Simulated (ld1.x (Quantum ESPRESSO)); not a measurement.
# Pseudopotential generation, with input and output: Sn

Tin (Sn, Z = 50), core [Kr] 4d10, reference valence 5s1 5p3, valence charge 4. Level asked for: ultrasoft potential, PBE, scalar-relativistic, made with ld1.x (Quantum ESPRESSO) 7.5.

**Input file**
```
 &input
   title='Sn', zed=50., rel=1, dft='PBE', iswitch=3,
   config='[Kr] 4d10 5s1 5p3',
   nld=2, rlderiv=2.25, eminld=-3.0, emaxld=5.0, deld=0.02
 /
 &inputp
   pseudotype=3, tm=.true., lloc=-1, rcloc=1.80,
   nlcc=.false.,
   which_augfun='PSQ', rmatch_augfun_nc=.true.,
   file_pseudopw='Sn.UPF', file_wfcaegen='ae.wfc', file_wfcncgen='nc.wfc', file_beta='beta', file_chi='chi', file_wfcusgen='us.wfc'
 /
4
5S  1  0   1.00   0.00  1.75  1.95  0.0
5S  1  0   0.00  -0.35  1.75  1.95  0.0
5P  2  1   3.00   0.00  1.65  2.05  0.0
5P  2  1   0.00   3.35  1.65  2.05  0.0
 &test
   configts(1)='5s1 5p3'
 /
```

Hardware: 1 CPU thread, shared host.

Command:
```bash
ld1.x < Sn.in > Sn.out
```

**Log**
```
     Program LD1 v.7.5
     --------------------------- All-electron run ----------------------------

     Sn
     scalar relativistic calculation

     atomic number is 50.00
     dft =PBE   lsd =0 sic =0 latt =0  beta=0.20 tr2=1.0E-14
     Exchange-correlation= PBE
                           (   1   4   3   4   0   0   0)
     mesh =1243 r(mesh) = 100.78374 a.u. xmin = -7.00 dx = 0.01250
     1 Ry =  13.60569312 eV, c = 137.03599908

     n l     nl                  e(Ry)          e(Ha)          e(eV)
     1 0     1S 1( 2.00)     -2132.6239     -1066.3119    -29015.8260
     2 0     2S 1( 2.00)      -322.0440      -161.0220     -4381.6315
     2 1     2P 1( 6.00)      -289.1049      -144.5525     -3933.4728
     3 0     3S 1( 2.00)       -62.2381       -31.1190      -846.7919
     3 1     3P 1( 6.00)       -51.4749       -25.7375      -700.3523
     4 0     4S 1( 2.00)        -9.9575        -4.9787      -135.4782
     4 1     4P 1( 6.00)        -6.7062        -3.3531       -91.2428
     3 2     3D 1(10.00)       -34.9092       -17.4546      -474.9635
     4 2     4D 1(10.00)        -2.0078        -1.0039       -27.3178
     5 0     5S 1( 1.00)        -0.8389        -0.4195       -11.4144
     5 1     5P 1( 3.00)        -0.3173        -0.1586        -4.3166

     final scf error:  2.4E-15 reached in  26 iterations

     Etot =  -12353.897991 Ry,   -6176.948995 Ha, -168083.344936 eV

     Ekin =   12898.570263 Ry,    6449.285131 Ha,  175493.988720 eV
     Encl =  -29868.993222 Ry,  -14934.496611 Ha, -406388.355665 eV
     Eh   =    4945.939922 Ry,    2472.969961 Ha,   67292.940784 eV
     Exc  =    -329.414954 Ry,    -164.707477 Ha,   -4481.918775 eV

     normalization and overlap integrals

     s(1S/1S) =  1.000000  <r> =   0.0291  <r2> =    0.0011  r(max) =   0.0188
     s(2S/2S) =  1.000000  <r> =   0.1255  <r2> =    0.0186  r(max) =   0.1054
     s(2P/2P) =  1.000000  <r> =   0.1096  <r2> =    0.0147  r(max) =   0.0853
     s(3S/3S) =  1.000000  <r> =   0.3393  <r2> =    0.1317  r(max) =   0.3090
     s(3P/3P) =  1.000000  <r> =   0.3377  <r2> =    0.1323  r(max) =   0.3013
     s(4S/4S) =  1.000000  <r> =   0.8185  <r2> =    0.7580  r(max) =   0.7412
     s(4P/4P) =  1.000000  <r> =   0.8856  <r2> =    0.8961  r(max) =   0.7890
     s(3D/3D) =  1.000000  <r> =   0.3146  <r2> =    0.1175  r(max) =   0.2498
     s(4D/4D) =  1.000000  <r> =   1.0952  <r2> =    1.4258  r(max) =   0.8829
     s(5S/5S) =  1.000000  <r> =   2.3631  <r2> =    6.3722  r(max) =   1.9897
     s(5P/5P) =  1.000000  <r> =   3.1377  <r2> =   11.4831  r(max) =   2.5231

     ------------------------ End of All-electron run ------------------------

     --------------------- Generating US pseudopotential ---------------------

      Generating local potential from pseudized AE potential:
      Matching radius rcloc =   1.8000

      Local pseudo, rcloc= 1.800 Estimated cut-off energy=     7.69 Ry
      Wfc-us  5S rcutus= 1.941  Estimated cut-off energy=    11.65 Ry
      Wfc-us  5S rcutus= 1.941  Estimated cut-off energy=    12.31 Ry
      Wfc-us  5P rcutus= 2.040  Estimated cut-off energy=    17.17 Ry
      Wfc-us  5P rcutus= 2.040  Estimated cut-off energy=    23.82 Ry

     Q pseudized with Bessel functions
     Expected ecutrho=      98.9445 due to l1=  1   l2=  1

 %%%%%%%%%%%%%%%%%%%%%%%%%%%%%%%%%%%%%%%%%%%%%%%%%%%%%%%%%%%%%%%%%%%%%%%%%%%%%%
     Error in routine chargeps (1):
     negative rho
 %%%%%%%%%%%%%%%%%%%%%%%%%%%%%%%%%%%%%%%%%%%%%%%%%%%%%%%%%%%%%%%%%%%%%%%%%%%%%%

     stopping ...
```

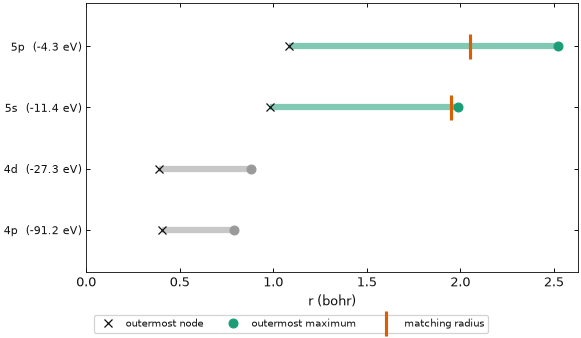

Figure 1. Outer shells of the all-electron reference atom: each bar runs from the outermost node (or the nucleus) to the outermost maximum of u(r); the tick is the radius chosen for the pseudo-wave. Shells without a tick have no pseudo-wave of their own. Levels, nodes and maxima are from ld1.x, scalar-relativistic.

- Radii against the shells: 5s: 1.95 bohr, between node and maximum; 5p: 2.05 bohr, between node and maximum.

**What the run reported**

- outcome: ended with an error
- wall time: 0.69 s

**Diagnosis**

The generator stopped with the message “chargeps: negative rho”. In words: the spherical valence density built from the smooth waves and the augmentation charge turned negative at some radius.
